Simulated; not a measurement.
# B on Pt(100): change of the work function

Wanted: Δφ(θ) for B/Pt(100), starting from the hollow site.

Main program and level: unnamed code; plane-wave DFT, PBE, built-in PAW.

**1. The structure**

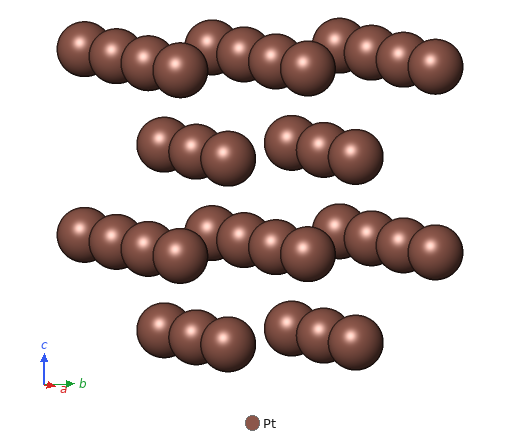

The cell as given, from the side, with the c axis up (platinum brown). 3×2×1 cells are drawn. Some periodic images of atoms are drawn too.

The cell holds 4 atoms: 4 Pt. Cell: a = 2.772 Å, b = 2.772 Å, c = 23.880 Å, α = 90.0°, β = 90.0°, γ = 90.0°. Vacuum lies along c.

**2. The clean slab**

The bare slab comes first, as the zero from which every change is counted. The two lowest layers are held at bulk places and the upper ones relax. The dipole correction removes the false field that a one-sided slab makes across the periodic vacuum, so each face gets a flat vacuum level of its own.

Input file input.yaml:

```yaml
crystal:
  lattice:
    - [2.7718585823, 0.0, 0.0]
    - [0.0, 2.7718585823, 0.0]
    - [0.0, 0.0, 23.88]
  atoms:
    - { symbol: Pt, position: [0.5, 0.5, 0.3768844221] }
    - { symbol: Pt, position: [0.0, 0.0, 0.458961474] }
    - { symbol: Pt, position: [0.5, 0.5, 0.541038526] }
    - { symbol: Pt, position: [0.0, 0.0, 0.6231155779] }
kpoints:
  mp_grid: { grid: [12, 12, 1] }
hamiltonian:
  xc: pbe
scf:
  occupations: { method: fermi_dirac, width: 0.1 }
  convergence: { dr2_threshold: 1.0e-08 }
efield:
  axis: 3
  dipole_correction: true
  ramp_position: 0.97
  ramp_width: 0.06
relax:
  f_tol: 0.02
  max_steps: 60
  constraints: [{ sites: [0, 1] }]
output:
  write_potential: true
  write_density: true
  volumetric_format: npy
```

The run is started by

```sh
$ dft run input.yaml --threads 4 --pin off --max-ram 16384MiB --backend cpu --events-out ev --progress --plain --runs-dir out
```

Numbers of over 12 decimals in the logs are rounded to 6 here.

Log:

```text
Engine: dft, aarch64-unknown-linux-gnu
Pseudopotentials: kind: paw
Pseudopotential: Pt, paw, valence charge 18, recommended cutoff 420 eV (normal), Pt.paw
Functional definition: PBE
  parameter kappa = 0.804
  parameter beta = 0.066725
  exchange = pbe_x(kappa = kappa, mu = beta*pi^2/3)
  correlation = pbe_c(beta = beta)
Crystal: 4 atoms, lattice volume = 183.475 Å³
Basis set: ecut = 420 eV, 3659 PW (Γ), exchange–correlation on 40×40×320 points (8 copies of the dense FFT grid, shifted against one another)
Bands: 44, of which v1, the nominal top of the filled ones, is band 36 counted from 1 (35 counted from 0)
Symmetry: 8 space group operations
k-points: 28 of 144
Non-local potential: Pt, projectors of the file, l = 0: 3, l = 1: 2, l = 2: 2, l = 3: 1
PAW form: soft (Blöchl's): semilocal exchange-correlation on the pseudo side does not see the compensation charge
PAW one-centre angular grid: Pt, 590 points (default); XC on 64 Gauss nodes
Initial density: superposition of atomic densities (neutral atoms: chi_scale 0, normalization atom), corrected by the library's trained network
Initial wavefunctions: pseudopotential atomic-orbital guess
Functional: x = pbe(κ = 0.804, μ = 0.219515), c = pbe(β = 0.066725)
SCF iter   1: F=—  HF=-50090.468609 eV  |F-HF|=—  |Δ(HF+E_count)|=         —  Δρ=8.04e-3  dr2=7.30e-1  ethr=1.77e-3  p=0.000 e·Å  D=1.04e-13 V/Å  ΔV_dip=-0.00 eV  dr2_dipole=4.98e-7  V_vac-E_F(+/−)=5.19/5.19 eV  ⟨swp⟩=8.3  Hψ=5558  notcnv=0  defer=9
efield: sawtooth ramp at fractional position 0.9700 (set: `efield.ramp_position`, or a place that a band, a saddle search or an elastic batch's reference lends), width 0.0600; the density the first Hamiltonian is built on has a dipole p = 0.000 e·Å; the dipole correction subtracts the counter field D = 1.04e-13 V/Å, which shifts the + side's vacuum level by -0.00 eV against the − side's; the planar-averaged density in the ramp window peaks in size at 3.8e-6 e/Å³
preconditioner: auto → LDOS  [metal: Δε(μ)=0.022 eV  Ē_g=7.459 eV  σ=0.100 eV  W_gap=0.05  n_scr=36 (ndim 8)  ℏωp=17.3 eV  f_vac=0.607  D(μ)=6.87/eV (n_scr^D=54)  β→1.0]
SCF iter   2: F=—  HF=-50090.449355 eV  |F-HF|=—  |Δ(HF+E_count)|=   1.93e-2  Δρ=5.49e-3  dr2=9.54e-2  ethr=1.01e-3  p=0.000 e·Å  D=3.52e-5 V/Å  ΔV_dip=-0.00 eV  dr2_dipole=5.42e-7  V_vac-E_F(+/−)=5.66/5.67 eV  ⟨swp⟩=2.4  Hψ=1628  notcnv=0  defer=30
SCF iter   3: F=—  HF=-50090.441055 eV  |F-HF|=—  |Δ(HF+E_count)|=   8.30e-3  Δρ=1.95e-3  dr2=6.90e-2  ethr=1.33e-4  p=0.000 e·Å  D=4.87e-6 V/Å  ΔV_dip=-0.00 eV  dr2_dipole=4.18e-8  V_vac-E_F(+/−)=5.55/5.55 eV  ⟨swp⟩=2.0  Hψ=1911  notcnv=0  defer=30
SCF iter   4: F=—  HF=-50090.437309 eV  |F-HF|=—  |Δ(HF+E_count)|=   3.75e-3  Δρ=6.62e-4  dr2=1.10e-3  ethr=9.59e-5  p=0.000 e·Å  D=7.89e-7 V/Å  ΔV_dip=-0.00 eV  dr2_dipole=9.83e-10  V_vac-E_F(+/−)=5.66/5.66 eV  ⟨swp⟩=1.8  Hψ=1304  notcnv=0  defer=30
SCF iter   5: F=—  HF=-50090.437574 eV  |F-HF|=—  |Δ(HF+E_count)|=   2.65e-4  Δρ=2.48e-4  dr2=1.11e-4  ethr=1.52e-6  p=0.000 e·Å  D=8.19e-7 V/Å  ΔV_dip=-0.00 eV  dr2_dipole=2.05e-10  V_vac-E_F(+/−)=5.65/5.65 eV  ⟨swp⟩=2.8  Hψ=2122  notcnv=0  defer=30
SCF iter   6: F=—  HF=-50090.437595 eV  |F-HF|=—  |Δ(HF+E_count)|=   2.06e-5  Δρ=5.85e-5  dr2=1.53e-5  ethr=1.55e-7  p=-0.000 e·Å  D=-4.67e-8 V/Å  ΔV_dip=0.00 eV  dr2_dipole=3.46e-11  V_vac-E_F(+/−)=5.64/5.64 eV  ⟨swp⟩=2.1  Hψ=1826  notcnv=0  defer=30
SCF iter   7: F=—  HF=-50090.437619 eV  |F-HF|=—  |Δ(HF+E_count)|=   2.43e-5  Δρ=2.04e-5  dr2=1.14e-6  ethr=2.12e-8  p=-0.000 e·Å  D=-2.67e-7 V/Å  ΔV_dip=0.00 eV  dr2_dipole=3.82e-11  V_vac-E_F(+/−)=5.64/5.64 eV  ⟨swp⟩=2.3  Hψ=1864  notcnv=0  defer=30
SCF iter   8: F=—  HF=-50090.437617 eV  |F-HF|=—  |Δ(HF+E_count)|=   1.89e-6  Δρ=8.32e-6  dr2=3.11e-7  ethr=1.58e-9  p=0.000 e·Å  D=8.03e-9 V/Å  ΔV_dip=-0.00 eV  dr2_dipole=2.56e-13  V_vac-E_F(+/−)=5.64/5.64 eV  ⟨swp⟩=3.0  Hψ=2287  notcnv=0  defer=28
SCF iter   9: F=—  HF=-50090.437617 eV  |F-HF|=—  |Δ(HF+E_count)|=   1.58e-8  Δρ=1.89e-6  dr2=2.08e-8  ethr=4.31e-10  p=-0.000 e·Å  D=-4.39e-8 V/Å  ΔV_dip=0.00 eV  dr2_dipole=1.32e-12  V_vac-E_F(+/−)=5.64/5.64 eV  ⟨swp⟩=2.0  Hψ=1753  notcnv=0  defer=28
SCF iter  10: F=-50090.437617 eV  HF=-50090.437617 eV  |F-HF|=2.75e-9  |Δ(HF+E_count)|=   8.80e-9  Δρ=3.52e-7  dr2=3.02e-10  ethr=1.39e-11  p=-0.000 e·Å  D=-1.79e-8 V/Å  ΔV_dip=0.00 eV  dr2_dipole=1.19e-13  V_vac-E_F(+/−)=5.64/5.64 eV  ⟨swp⟩=10.2  Hψ=8697  notcnv=0
SCF 1 converged in 10 iterations: F = -50090.437617 eV  dr2 = 3.02e-10
  greatest PAW one-centre occupation: 1.000 electrons in one spin orbital (limit 2), on the Pt atom at site 2 (counted from 0), in its partial waves of l = 0
relax step   1: F+E_penalty+E_count = -50090.43761743 eV  Δ(F+E_penalty+E_count) = +0.000e0 eV  max|allowed force component| = 2.113e-1 eV/Å  Δτ_max = 0.0000 Å  (10 SCF iters, accepted)
Initial density: handed on by an earlier stage of this run
Initial wavefunctions: those handed on with the density
iter 1 solved again at ethr=1.68e-4 eV; its pass at ethr=3.10e-3 eV (dr2=1.21e-1 eV) is discarded
SCF iter   1: F=—  HF=-50090.448861 eV  |F-HF|=—  |Δ(HF+E_count)|=         —  Δρ=7.20e-3  dr2=1.44e-1  ethr=1.68e-4  p=0.000 e·Å  D=1.16e-7 V/Å  ΔV_dip=-0.00 eV  dr2_dipole=2.86e-2  V_vac-E_F(+/−)=5.68/5.68 eV  ⟨swp⟩=2.0  Hψ=4900  notcnv=0  defer=32
efield: sawtooth ramp at fractional position 0.9700 (set: `efield.ramp_position`, or a place that a band, a saddle search or an elastic batch's reference lends), width 0.0600; the density the first Hamiltonian is built on has a dipole p = 0.000 e·Å; the dipole correction subtracts the counter field D = 1.16e-7 V/Å, which shifts the + side's vacuum level by -0.00 eV against the − side's; the planar-averaged density in the ramp window peaks in size at 7.2e-7 e/Å³
eigensolver tolerance schedule calibrated: the retry pair's looser diagonalisation under-reported the residual by θ = 0.16 (0.12/decade); ethr = c·dr2/N_el runs at the constant in force after the calibration composes with the one it found (an armed cap, an earlier calibration), c = 6.5e-2
preconditioner: auto → LDOS  [metal: Δε(μ)=0.007 eV  Ē_g=7.403 eV  σ=0.100 eV  W_gap=0.02  n_scr=36 (ndim 8)  ℏωp=17.3 eV  f_vac=0.602  D(μ)=7.40/eV (n_scr^D=64)  β→1.0]
SCF iter   2: F=—  HF=-50090.446790 eV  |F-HF|=—  |Δ(HF+E_count)|=   2.07e-3  Δρ=3.16e-3  dr2=5.27e-2  ethr=1.30e-4  p=0.004 e·Å  D=4.28e-3 V/Å  ΔV_dip=-0.10 eV  dr2_dipole=1.12e-2  V_vac-E_F(+/−)=5.57/5.67 eV  ⟨swp⟩=2.0  Hψ=2079  notcnv=0  defer=32
[...]
SCF iter   4: F=—  HF=-50090.445358 eV  |F-HF|=—  |Δ(HF+E_count)|=   1.13e-3  Δρ=1.63e-4  dr2=6.22e-5  ethr=9.24e-6  p=-0.000 e·Å  D=-5.09e-5 V/Å  ΔV_dip=0.00 eV  dr2_dipole=3.74e-6  V_vac-E_F(+/−)=5.65/5.65 eV  ⟨swp⟩=2.0  Hψ=1819  notcnv=0  defer=33
SCF iter   5: F=—  HF=-50090.445347 eV  |F-HF|=—  |Δ(HF+E_count)|=   1.14e-5  Δρ=5.80e-5  dr2=2.88e-5  ethr=8.64e-8  p=-0.000 e·Å  D=-5.54e-5 V/Å  ΔV_dip=0.00 eV  dr2_dipole=1.59e-7  V_vac-E_F(+/−)=5.65/5.65 eV  ⟨swp⟩=3.0  Hψ=2355  notcnv=0  defer=33
SCF iter   6: F=—  HF=-50090.445350 eV  |F-HF|=—  |Δ(HF+E_count)|=   3.11e-6  Δρ=2.93e-5  dr2=1.00e-5  ethr=4.00e-8  p=-0.000 e·Å  D=-9.50e-5 V/Å  ΔV_dip=0.00 eV  dr2_dipole=4.97e-10  V_vac-E_F(+/−)=5.65/5.65 eV  ⟨swp⟩=1.0  Hψ=1199  notcnv=0  defer=33
SCF iter   7: F=—  HF=-50090.445343 eV  |F-HF|=—  |Δ(HF+E_count)|=   6.53e-6  Δρ=1.44e-5  dr2=1.38e-6  ethr=1.39e-8  p=-0.000 e·Å  D=-1.18e-4 V/Å  ΔV_dip=0.00 eV  dr2_dipole=5.10e-9  V_vac-E_F(+/−)=5.65/5.65 eV  ⟨swp⟩=1.1  Hψ=1219  notcnv=0  defer=33
SCF iter   8: F=—  HF=-50090.445344 eV  |F-HF|=—  |Δ(HF+E_count)|=   6.77e-7  Δρ=5.00e-6  dr2=9.92e-8  ethr=1.91e-9  p=-0.000 e·Å  D=-1.35e-4 V/Å  ΔV_dip=0.00 eV  dr2_dipole=3.42e-10  V_vac-E_F(+/−)=5.65/5.65 eV  ⟨swp⟩=2.0  Hψ=1449  notcnv=0  defer=33
SCF iter   9: F=—  HF=-50090.445344 eV  |F-HF|=—  |Δ(HF+E_count)|=   1.17e-7  Δρ=1.59e-6  dr2=1.06e-8  ethr=1.38e-10  p=-0.000 e·Å  D=-1.32e-4 V/Å  ΔV_dip=0.00 eV  dr2_dipole=1.56e-10  V_vac-E_F(+/−)=5.65/5.65 eV  ⟨swp⟩=2.1  Hψ=1693  notcnv=0  defer=33
SCF iter  10: F=-50090.445344 eV  HF=-50090.445344 eV  |F-HF|=4.93e-9  |Δ(HF+E_count)|=   2.56e-8  Δρ=6.75e-7  dr2=2.59e-9  ethr=1.39e-11  p=-0.000 e·Å  D=-1.31e-4 V/Å  ΔV_dip=0.00 eV  dr2_dipole=4.34e-11  V_vac-E_F(+/−)=5.65/5.65 eV  ⟨swp⟩=9.1  Hψ=7976  notcnv=0
SCF 3 converged in 10 iterations: F = -50090.445344 eV  dr2 = 2.59e-9
relax step   3: F+E_penalty+E_count = -50090.44534417 eV  Δ(F+E_penalty+E_count) = -7.708e-3 eV  max|allowed force component| = 2.648e-2 eV/Å  Δτ_max = 0.0673 Å  (10 SCF iters, accepted)
SCF iter   1: F=—  HF=-50090.445437 eV  |F-HF|=—  |Δ(HF+E_count)|=         —  Δρ=3.18e-4  dr2=1.94e-4  ethr=7.05e-6  p=-0.000 e·Å  D=-1.31e-4 V/Å  ΔV_dip=0.00 eV  dr2_dipole=2.64e-5  V_vac-E_F(+/−)=5.66/5.65 eV  ⟨swp⟩=2.1  Hψ=2394  notcnv=0  defer=32
efield: sawtooth ramp at fractional position 0.9700 (set: `efield.ramp_position`, or a place that a band, a saddle search or an elastic batch's reference lends), width 0.0600; the density the first Hamiltonian is built on has a dipole p = -0.000 e·Å; the dipole correction subtracts the counter field D = -1.31e-4 V/Å, which shifts the + side's vacuum level by +0.00 eV against the − side's; the planar-averaged density in the ramp window peaks in size at 4.8e-7 e/Å³
preconditioner: auto → LDOS  [metal: Δε(μ)=0.022 eV  Ē_g=7.459 eV  σ=0.100 eV  W_gap=0.06  n_scr=36 (ndim 8)  ℏωp=17.3 eV  f_vac=0.605  D(μ)=7.26/eV (n_scr^D=64)  β→1.0]
SCF iter   2: F=—  HF=-50090.445425 eV  |F-HF|=—  |Δ(HF+E_count)|=   1.19e-5  Δρ=1.34e-4  dr2=8.54e-5  ethr=2.70e-7  p=0.000 e·Å  D=5.04e-5 V/Å  ΔV_dip=-0.00 eV  dr2_dipole=1.99e-5  V_vac-E_F(+/−)=5.65/5.65 eV  ⟨swp⟩=2.9  Hψ=2553  notcnv=0  defer=32
SCF iter   3: F=—  HF=-50090.445416 eV  |F-HF|=—  |Δ(HF+E_count)|=   9.02e-6  Δρ=4.28e-5  dr2=1.09e-5  ethr=1.19e-7  p=-0.000 e·Å  D=-1.63e-4 V/Å  ΔV_dip=0.00 eV  dr2_dipole=2.88e-7  V_vac-E_F(+/−)=5.66/5.65 eV  ⟨swp⟩=2.0  Hψ=1825  notcnv=0  defer=32
SCF iter   4: F=—  HF=-50090.445411 eV  |F-HF|=—  |Δ(HF+E_count)|=   5.54e-6  Δρ=1.49e-5  dr2=5.94e-7  ethr=1.51e-8  p=-0.000 e·Å  D=-1.36e-4 V/Å  ΔV_dip=0.00 eV  dr2_dipole=3.80e-9  V_vac-E_F(+/−)=5.66/5.65 eV  ⟨swp⟩=2.0  Hψ=1747  notcnv=0  defer=32
SCF iter   5: F=—  HF=-50090.445412 eV  |F-HF|=—  |Δ(HF+E_count)|=   1.84e-6  Δρ=5.87e-6  dr2=3.03e-7  ethr=8.25e-10  p=-0.000 e·Å  D=-1.31e-4 V/Å  ΔV_dip=0.00 eV  dr2_dipole=1.47e-9  V_vac-E_F(+/−)=5.66/5.65 eV  ⟨swp⟩=2.9  Hψ=2117  notcnv=0  defer=32
SCF iter   6: F=—  HF=-50090.445412 eV  |F-HF|=—  |Δ(HF+E_count)|=   4.17e-8  Δρ=3.53e-6  dr2=1.11e-7  ethr=4.20e-10  p=-0.000 e·Å  D=-1.33e-4 V/Å  ΔV_dip=0.00 eV  dr2_dipole=7.73e-10  V_vac-E_F(+/−)=5.66/5.65 eV  ⟨swp⟩=1.1  Hψ=1201  notcnv=0  defer=32
SCF iter   7: F=-50090.445413 eV  HF=-50090.445413 eV  |F-HF|=8.53e-9  |Δ(HF+E_count)|=   3.68e-8  Δρ=1.34e-6  dr2=8.34e-9  ethr=1.39e-11  p=-0.000 e·Å  D=-1.32e-4 V/Å  ΔV_dip=0.00 eV  dr2_dipole=3.90e-12  V_vac-E_F(+/−)=5.66/5.65 eV  ⟨swp⟩=9.0  Hψ=8757  notcnv=0
SCF 4 converged in 7 iterations: F = -50090.445413 eV  dr2 = 8.34e-9
relax step   4: F+E_penalty+E_count = -50090.44541254 eV  Δ(F+E_penalty+E_count) = -6.837e-5 eV  max|allowed force component| = 8.249e-4 eV/Å  Δτ_max = 0.0046 Å  (7 SCF iters, accepted)
NSCF: frozen V_eff on 28 k-points
the band table was solved once a step of the walk had ended and its energy, with any forces and stress, was formed, with the checks that follow a solve (6532 applications of the Hamiltonian). They found nothing against the state; the energy, forces and stress were not computed again (output.eigenvalues in the input reference)
WARN: The output density's exchange-correlation potential varies sharply where the density is thin. Do not read a vacuum level from v_tot or v_xc, or from such a field of the output density. On a cell that repeats whose density bears no net charge and no dipole along the vacuum's axis use v_es (v_loc + v_h of the components); under efield.dipole_correction with no amplitude use v_es + v_field, which holds any externa [...]
SCF converged after 7 iterations
Free energy (F): -50090.445413 eV
Harris-Foulkes:  -50090.445413 eV  (|F-HF|=8.53e-9)
Internal energy: -50090.216692 eV  (E = F + TS)
E sigma→0 (E₀):  -50090.331052 eV
Entropy (-TS):   -0.228721 eV (-57.180 meV/atom)
Fermi energy:    3.855133 eV
Dipole field:    D = -0.000129 V/Å  (p = -0.000131 e·Å, saw-weighted, corrected)
Work function:   Φ+ = 5.6553 eV   Φ− = 5.6522 eV
Levels:          The Fermi level and band energies are counted from a zero that moves with the ramp; work functions are not
--- Per-component energies (eV) ---
  E_band       = -1889.403345
  E_kinetic    = 2546.711662
  E_local      = -116444.306202  (includes V_loc(G=0)·N_el)
  E_nonlocal   = 801.046174
  E_hartree    = 56784.297527
  E_xc         = -1043.845394
  E_vxc        = -1206.741734  (∫ρ·V_xc dr)
  E_paw        = -37816.425362  (= ΣΔE_a)
  E_vpaw       = -1154.697666  (= ΣTr[D̂ρ^β])
  E_aug_tail   = 0.000804  (compensation charges beyond the density's cutoff)
  E_efield     = 0.000000  (sawtooth field / dipole correction)
  E_vefield    = 0.000241  (∫n·V_field dr)
  E_ewald      = 45082.304099
  E_smearing   = -0.228721  (= −TS)
  E_closure    = -0.000000  (closes the sum)
  Σ components = -50090.445413   (vs F -50090.445413, Δ=0.00e0)
--- Forces (eV/Å), atoms counted from 1 ---
  atom   1  Pt    -0.00000000     0.00000000    -0.09145915
  atom   2  Pt     0.00000000     0.00000000     0.09063185
  atom   3  Pt     0.00000000     0.00000000     0.00002566
  atom   4  Pt     0.00000000     0.00000000     0.00082491
  max |Σ_I F_I| component: 2.33e-5 eV/Å
--- Band table (eV; the first three rows and the last of 28) ---
  k-point 0: bands = [... 32 lower, 3.1245, 3.2159, 3.2159, 3.8341, 4.0018, 4.1157, 4.1157, 4.1269, ... 4 higher]
  k-point 1: bands = [... 32 lower, 2.7441, 2.7810, 3.4747, 3.5937, 3.6566, 3.8896, 4.1778, 4.7078, ... 4 higher]
  k-point 2: bands = [... 32 lower, 2.4631, 2.4811, 3.4027, 3.4128, 3.4257, 3.8354, 4.1687, 5.6199, ... 4 higher]
  k-point 27: bands = [... 32 lower, 4.3781, 4.3925, 4.9579, 4.9788, 7.2040, 7.2040, 9.9928, 9.9928, ... 4 higher]
--- Relaxed structure (4 steps of the walk, 4 accepted, 0 SCFs on fresh bases) ---
  F+E_penalty+E_count = -50090.44541254 eV   max|allowed force component| = 8.249e-4 eV/Å
  atoms:
    - { symbol: Pt, position: [0.5, 0.5, 0.3768844221] }
    - { symbol: Pt, position: [0.0, 0.0, 0.458961474] }
    - { symbol: Pt, position: [0.5, 0.5, 0.542925] }
    - { symbol: Pt, position: [0, 0.0, 0.625565] }
```

Run time: 26 s. Hardware: 4 threads of Arm Neoverse V1, shared host; peak memory 0.54 GiB; 1.7 min of CPU time.

The steps of the relaxation:

```tsv
step	energy less that of the first step (eV)	largest force component (eV/Å)
1	0.0000	0.2113
2	0.0000	0.1645
3	-0.0077	0.0265
4	-0.0078	0.0008
```

The run keeps the 8 symmetry operations that it works with, so distortions that break them were not tested.

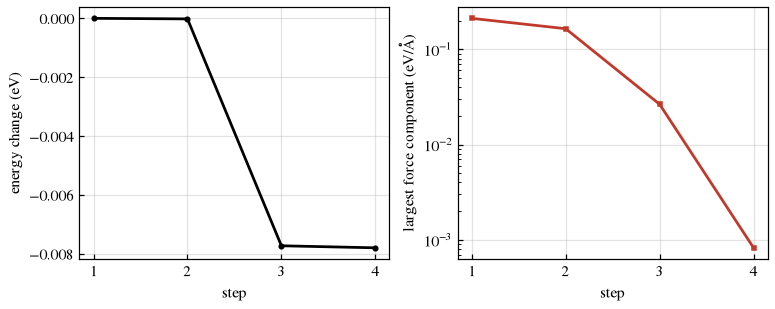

Energy and largest force along the relaxation.

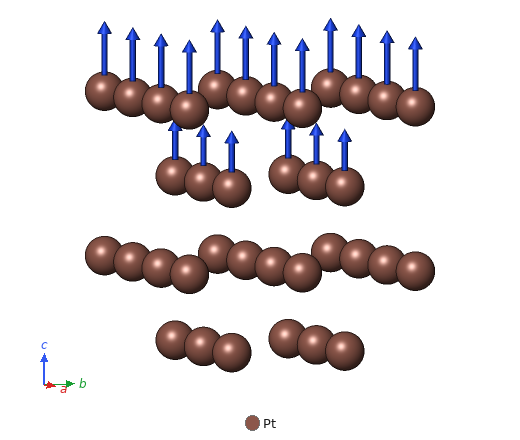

Displacements in the relaxation, exaggerated; the longest in the cell stands for 0.06 Å. 3×2×1 cells are drawn. Some periodic images of atoms are drawn too.

The atoms that moved most (Å):

```tsv
atom	dx	dy	dz	length
Pt4	0.000	0.000	0.058	0.058
Pt3	0.000	0.000	0.045	0.045
```

The relaxed structure:

```xyz
4
Lattice="2.7719 0.0000 0.0000 0.0000 2.7719 0.0000 0.0000 0.0000 23.8800" Properties=species:S:1:pos:R:3
Pt    1.3859    1.3859    9.0000
Pt    0.0000    0.0000   10.9600
Pt    1.3859    1.3859   12.9651
Pt    0.0000    0.0000   14.9385
```

Numbers from this step:

```yaml
energy_at_zero_smearing: -50090.3311 eV
work_function_upper_face: 5.655 eV
dipole_along_the_normal: -1.31e-4 e·Å
```

Running mean over 1.96 Å of the planar mean; the ramp of the sawtooth is left out. The electron's electrostatic potential energy less the Fermi level by z:

```tsv
z (Å)	electron's electrostatic potential energy less the Fermi level (eV)
3	5.65
4	5.65
5	5.65
6	5.61
7	4.96
8	-3.03
9	-11.3
10	-12.0
11	-12.1
12	-11.7
13	-12.1
14	-11.8
15	-11.1
16	-2.23
17	5.07
18	5.62
19	5.65
20	5.66
```

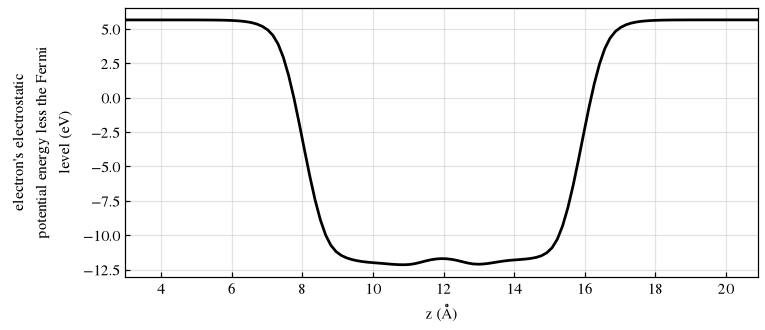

Electron's electrostatic potential energy less the Fermi level against z.

The relaxation took 4 steps and lowered the energy by 0.0078 eV; the largest force on the free atoms ends at 8.2e-4 eV/Å.

The work function of the upper face is 5.66 eV.

(Part 1 of 4 ends here.)

[Logs are printed without paths, hosts, clocks, repeated set-up lines and the standing remarks that a program may print on its own settings, such as how far it seeks lower states.]

[Hosts, paths, dates, database ids (printed as entryN), source tags and the programs' standing remarks are cut or masked in the printed files.]

[Maps of the electrostatic potential energy from the program leave out the sawtooth potential of an applied field or a dipole correction, so their vacuum need not be flat; planar profiles and work functions include it.]
